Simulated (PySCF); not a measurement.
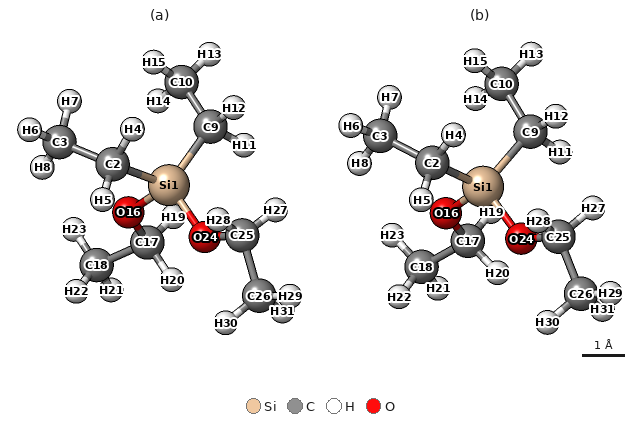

The structure of C$_{8}$H$_{20}$O$_{2}$Si before (left) and after (right) a relaxation, at one scale.

The picture is a ball-and-stick view, seen from a free direction.

The start comes from GFN2-xTB. Its atoms were then displaced at random by about 0.03 Å.

Level of theory: PBE0-D3(BJ)/def2-SVP geometry optimisation, gas phase in PySCF 2.14.0, density-fitted response routines. 

### What changed between the two?

Over 9 geometry steps the energy falls by 1.281 eV. H12 moves most after the best rigid fit: 0.23 Å. By element the largest moves are H 0.23 Å, C 0.18 Å, Si 0.16 Å, O 0.11 Å. Among the contacts that change: C3–H8 1.005 → 1.100 Å, C25–H27 1.030 → 1.108 Å, Si1–O16 1.739 → 1.661 Å, C2–H4 1.182 → 1.105 Å. Bond angles that change, for instance: H22–C18–H23 117.8° → 108.0°, C2–Si1–O16 99.3° → 105.8°, O24–C25–C26 103.6° → 109.5°. The run took 5.8 min on 2 threads of AMD EPYC 7R43 64-Core Processor, with other jobs on the host.
